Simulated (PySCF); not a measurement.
# C₄H₁₁BO₃Si₂: what the fields show

```yaml
atoms:
  - { symbol: C, position_ang: [1.9095, 0.3924, 2.1272] }
  - { symbol: C, position_ang: [1.6903, 1.0133, 0.9776] }
  - { symbol: Si, position_ang: [1.0203, 0.1855, -0.5904] }
  - { symbol: B, position_ang: [0.5118, -1.7148, -0.4163] }
  - { symbol: O, position_ang: [0.8125, -2.4104, 0.7061] }
  - { symbol: O, position_ang: [-0.1601, -2.2701, -1.4518] }
  - { symbol: C, position_ang: [-0.5129, 1.2290, -1.0728] }
  - { symbol: C, position_ang: [-0.5104, 2.1122, -2.0663] }
  - { symbol: O, position_ang: [-1.6667, 1.0853, -0.3607] }
  - { symbol: Si, position_ang: [-2.3430, -0.0066, 0.6049] }
  - { symbol: H, position_ang: [1.7310, -0.6651, 2.2337] }
  - { symbol: H, position_ang: [2.2782, 0.8999, 3.0070] }
  - { symbol: H, position_ang: [1.8881, 2.0779, 0.9226] }
  - { symbol: H, position_ang: [1.9842, 0.5113, -1.6681] }
  - { symbol: H, position_ang: [0.5185, -3.3238, 0.7616] }
  - { symbol: H, position_ang: [-0.4390, -3.1870, -1.3780] }
  - { symbol: H, position_ang: [-1.3871, 2.6857, -2.3225] }
  - { symbol: H, position_ang: [0.3776, 2.2773, -2.6449] }
  - { symbol: H, position_ang: [-3.5070, 0.7429, 1.0577] }
  - { symbol: H, position_ang: [-1.4731, -0.4082, 1.7151] }
  - { symbol: H, position_ang: [-2.7316, -1.2097, -0.1424] }
```

Geometry: GFN2-xTB.

The calculation used PBE0/pcSseg-1, SCF density, gas phase, non-relativistic in PySCF 2.14.0.

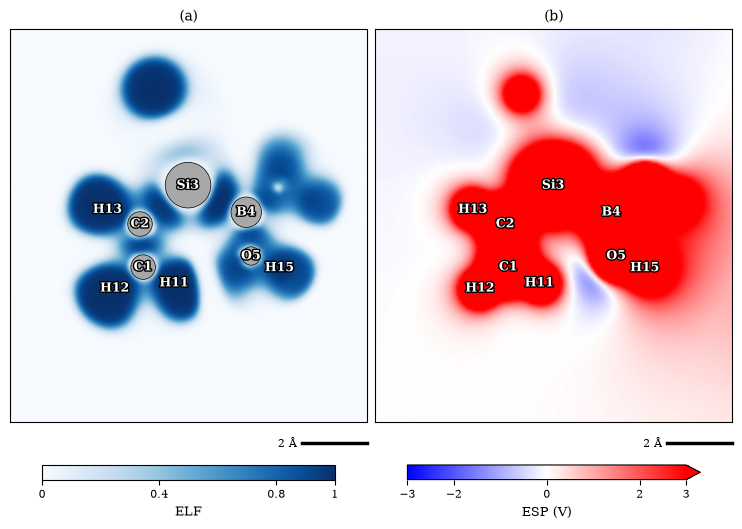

Figure 1. (a) electron localisation function; (b) electrostatic potential on the plane of atoms C1, C2 and Si3. Grey discs cover the atomic cores in the ELF map.

Q: What does the map show?

A:
- Atoms in the plane: C, Si, B, O and H.
- C–C (1.32 Å): the ELF peaks at about 0.90 between the atoms; a short, multiple covalent bond.
- B–O (1.35 Å): the ELF peaks at about 0.90 between the atoms: a short, strongly polar bond.
- C–Si (1.90 Å): the ELF peaks at about 0.95 between the atoms: a shared electron pair.
- Si–B (1.97 Å): the ELF peaks at about 1 between the atoms: a covalent bond.
- O–H (0.96 Å): the ELF climbs to about 1 towards the hydrogen, as it does in any bond to H: an ordinary covalent bond to hydrogen.
- The ELF also peaks beside O5 and O6, away from the bonds: lone-pair regions.
- In this plane, outside the dense part of the molecule, the potential is most negative (−1.5 V) near O6, which lies off the plane.

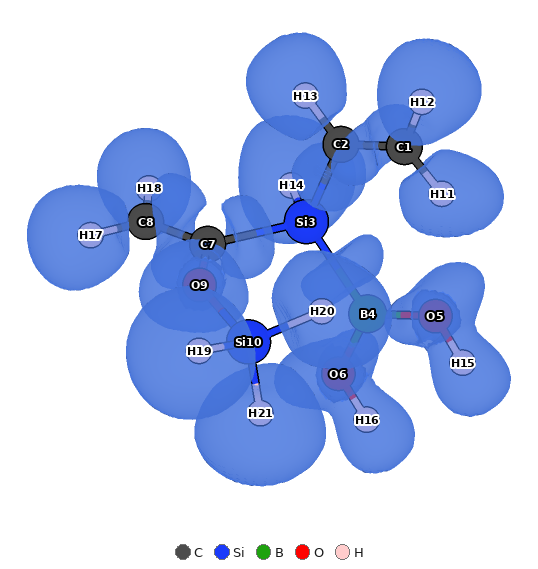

Figure 2. Isosurface of the ELF at 0.75 (blue), seen at a tilt. Core shells and regions of very low density are left out.

Q: What do the ELF domains correspond to?

A: The ELF exceeds this value in one region between bonded B–Si atoms (shared pairs), two regions between bonded C–C atoms (shared pairs), two regions between bonded C–Si atoms (shared pairs), nine regions around hydrogen nuclei, one region on O in which the atom's valence shell and bonds are merged and two joined regions spread over several atoms (H, O), in which their bonds and any lone pairs are merged.

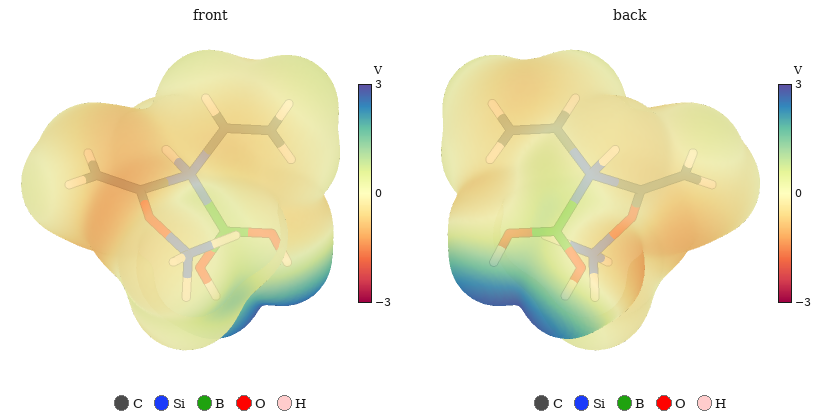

Figure 3. The molecular electrostatic potential painted on the density surface at 0.001 e/bohr³, seen from the front and from behind; red is negative and blue positive.

Q: Which sites attract a positive test charge, and which a negative one?

A: A positive charge is drawn to the negative regions and a negative charge to the positive ones. The most negative region (about −1.1 V) lies over O6 and O9, the most positive (about +2.8 V) over H15 and H16.

Timing: the PBE0/pcSseg-1 NMR shielding run behind this (21 atoms in its input) took 79 s of wall time on one thread of Arm Neoverse V1, with a peak memory of 1.1 GiB. The host was shared with other jobs, which can slow a run.
